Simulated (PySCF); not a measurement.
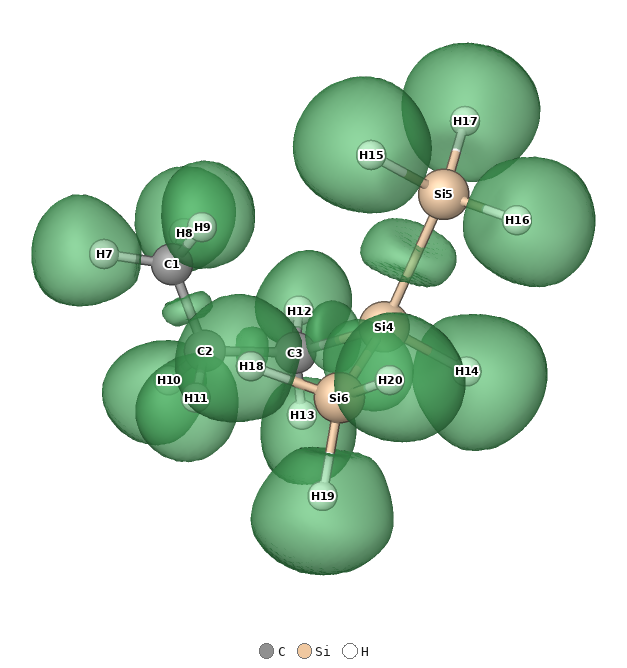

*C$_{3}$H$_{14}$Si$_{3}$ (SMILES CCC[SiH]([SiH3])[SiH3]). Isosurface of the ELF at 0.85 (green), seen at an oblique angle. Only the valence region is drawn (cores and ρ < 0.01 e/Å³ removed).*

Geometry: GFN2-xTB, MD frame at 250 fs, 600 K.

All numbers below come from PBE0/pcSseg-1, SCF density, gas phase, non-relativistic (PySCF 2.14.0).

```
atom    x (Å)    y (Å)    z (Å)
   C  -1.9708  -0.3882   2.1660
   C  -1.9317  -0.9533   0.8170
   C  -1.5364   0.0609  -0.2173
  Si   0.3505   0.5313  -0.3586
  Si   1.6966   2.1318   0.8303
  Si   1.3913  -1.4921  -0.1566
   H  -2.4148  -0.9647   2.9836
   H  -2.6068   0.4926   2.1103
   H  -1.0039  -0.0872   2.5545
   H  -2.9922  -1.2021   0.5602
   H  -1.3760  -1.9345   0.6393
   H  -2.1660   0.9455  -0.0425
   H  -1.9892  -0.3097  -1.1495
   H   0.3735   1.1483  -1.8958
   H   1.9009   1.4630   2.2710
   H   2.9528   2.1446   0.0869
   H   1.2412   3.5299   1.1812
   H   0.8483  -2.0528   1.1182
   H   0.9451  -2.6105  -1.1791
   H   2.8020  -1.3841  -0.0735
```

**Describe the localisation domains.**

The surface consists of two regions between bonded C–C atoms (shared pairs), one region between bonded C–Si atoms (shared pairs), two regions between bonded Si–Si atoms (shared pairs) and 14 regions around hydrogen nuclei.

Values along some short contacts:
C–C (1.46 Å): the ELF peaks at about 0.95 between the atoms (a shared electron pair). C–Si (1.95 Å): the ELF peaks at about 0.95 between the atoms (a covalent bond).

Run time: the PBE0/pcSseg-1 NMR shielding run behind this (20 atoms in its input) took 2.5 min (wall time) on one thread of AMD EPYC, with a peak memory of 0.87 GiB. The host was shared with other jobs.
